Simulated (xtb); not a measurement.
# Run report: WF6, polarizability calculation

- system: WF6, SMILES [F][W]([F])([F])([F])([F])[F]
- method: PTB (xtb 6.7.1 later snapshot)

The geometry comes from this level: PBE0-D4/def2-TZVP.

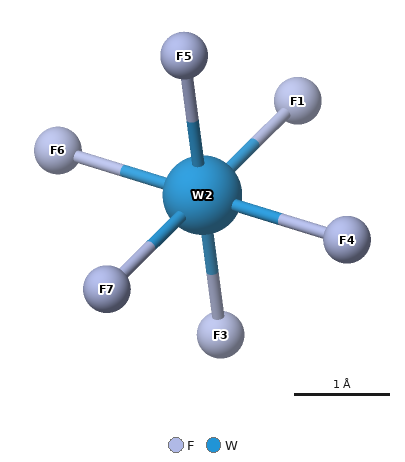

**Figure 1.** The structure (ball-and-stick view, seen at a tilt; atoms are numbered from 1 in the order of the input). Sticks mark near contacts. Bond lengths as drawn: F–W 1.83 Å.

### The input (input.xyz)
```
7

F     -1.05256    -0.12183    -1.49637
W      0.00003     0.00000    -0.00001
F     -1.44014    -0.42708     1.05138
F      0.41627    -1.77944    -0.14923
F      1.44213     0.42635    -1.04902
F     -0.42031     1.77852     0.14843
F      1.05459     0.12346     1.49482
```

Run on 1 thread of Arm Neoverse V1, 24 GiB of memory available, shared host.

Run as:
```bash
xtb --alpha --uhf 0 --ptb -- input.xyz > run.log 2> xtb.err
```

### Log
```
* xtb version 6.7.1
   ID    Z sym.   atoms
    1    9 F      1, 3-7
    2   74 W      2

           -------------------------------------------------
          |                Calculation Setup                |
           -------------------------------------------------

          program call               : xtb --alpha --uhf 0 --ptb -- input.xyz
          coordinate file            : input.xyz
          omp threads                :                     1

           -------------------------------------------------
          |                      P T B                      |
           -------------------------------------------------

                              @@@ @

          ...................................................
          :                      SETUP                      :
          :.................................................:
          :  # atomic orbitals                  97          :
          :  # shells                           37          :
          :  # electrons                        56          :
          :  # open shells                       0          :
          :  max. iterations                     2          :
          :  Hamiltonian                       PTB          :
          :  PC potential                    false          :
          :  electronic temp.          300.0000000     K    :
          :  -> integral cutoff          0.2500000E+02      :
          :  verbosity level                     2          :
          ...................................................

          --- Calculation progress: ---
              1st iteration...
              2nd iteration...
          --- Two-step SCF done. ---

           -------------------------------------------------
          |                Property Printout                |
           -------------------------------------------------

    * Orbital Energies and Occupations

         #    Occupation            Energy/Eh            Energy/eV
      -------------------------------------------------------------
         1        2.0000           -3.2823745             -89.3180
       ...           ...                  ...                  ...
        16        2.0000           -0.6684811             -18.1903
        17        2.0000           -0.6003847             -16.3373
        18        2.0000           -0.6003836             -16.3373
        19        2.0000           -0.6003828             -16.3372
        20        2.0000           -0.5265871             -14.3292
        21        2.0000           -0.5265862             -14.3291
        22        2.0000           -0.5265853             -14.3291
        23        2.0000           -0.5209034             -14.1745
        24        2.0000           -0.5209027             -14.1745
        25        2.0000           -0.5209021             -14.1745
        26        2.0000           -0.5133228             -13.9682
        27        2.0000           -0.5133213             -13.9682
        28        2.0000           -0.5133210             -13.9682 (HOMO)
        29                         -0.0181856              -0.4949 (LUMO)
        30                         -0.0181822              -0.4948
        31                         -0.0181809              -0.4947
        32                          0.3596410               9.7863
        33                          0.3596472               9.7865
        34                          0.6237802              16.9739
        35                          0.6237843              16.9740
        36                          0.6237870              16.9741
        37                          0.6446593              17.5421
        38                          0.6446614              17.5421
        39                          0.6446683              17.5423
       ...                                ...                  ...
        97                        104.0343666            2830.9192
      -------------------------------------------------------------
                  HL-Gap            0.4951354 Eh           13.4733 eV
             Fermi-level            0.0000000 Eh            0.0000 eV

    * Atomic partial charges (q)     Shell populations (p)
    ----------------------------------------------------------------------------------------------------------
      #  sym   q                     1          2          3          4          5          6          7
    ----------------------------------------------------------------------------------------------------------
      1  F    -0.34789               1.33126    0.50260    3.97885    1.50102    0.03416
      2  W     2.08732               1.10871    0.82066    0.25653    5.77274    0.80532    2.48393    0.66479
      3  F    -0.34789               1.33126    0.50260    3.97885    1.50102    0.03416
      4  F    -0.34789               1.33126    0.50260    3.97884    1.50103    0.03416
      5  F    -0.34788               1.33126    0.50260    3.97886    1.50101    0.03416
      6  F    -0.34789               1.33126    0.50260    3.97885    1.50101    0.03416
      7  F    -0.34788               1.33126    0.50260    3.97885    1.50101    0.03416
    ----------------------------------------------------------------------------------------------------------
      total:   0.00000

Wiberg/Mayer (AO) data.
largest (>0.10) Wiberg bond orders for each atom

 ---------------------------------------------------------------------------
     #   Z sym  total        # sym  WBO       # sym  WBO       # sym  WBO
 ---------------------------------------------------------------------------
     1   9      1.017 --     2      0.878
     2  74      5.269 --     5      0.878     6      0.878     7      0.878
                             1      0.878     3      0.878     4      0.878
     3   9      1.017 --     2      0.878
     4   9      1.017 --     2      0.878
     5   9      1.017 --     2      0.878
     6   9      1.017 --     2      0.878
     7   9      1.017 --     2      0.878
 ---------------------------------------------------------------------------

Topologies differ in total number of bonds
Writing topology from bond orders to xtbtopo.mol

 --------------------------------------
    Molecular dipole moment (a.u.)
    X        Y        Z
 --------------------------------------
    0.0002   0.0001  -0.0001
 --------------------------------------
    Total dipole moment (a.u. / Debye):
    0.0002   0.0006

 --------------------------------------
    Molecular quadrupole tensor: (a.u.)
         X         Y         Z
    X   -0.0029
    Y   -0.0003    0.0028
    Z    0.0001   -0.0004    0.0000

 --------------------------------------
    Numerical polarizability tensor: (a.u.)
         X         Y         Z
    X   40.8534    0.0004   -0.0001
    Y    0.0004   40.8523    0.0003
    Z   -0.0001    0.0003   40.8533
 --------------------------------------
    Total isotropic dipole polarizability (a.u. / Å³):
   40.8530   6.0538

------------------------------------------------------------------------
------------------------------------------------------------------------
 total:
 *  cpu-time:     0 d,  0 h,  0 min,  0.044 sec
 * ratio c/w:     1.000 speedup
 SCF:
 *  cpu-time:     0 d,  0 h,  0 min,  0.042 sec
 * ratio c/w:     1.000 speedup
```

### Standard error
```
normal termination of xtb
```

### Summary

| quantity | value |
| --- | --- |
| outcome | converged |
| electrons treated | 56 |
| HOMO | −13.97 eV |
| LUMO | −0.49 eV |
| dipole moment | 0.00 D |
| peak memory | 0.076 GiB |
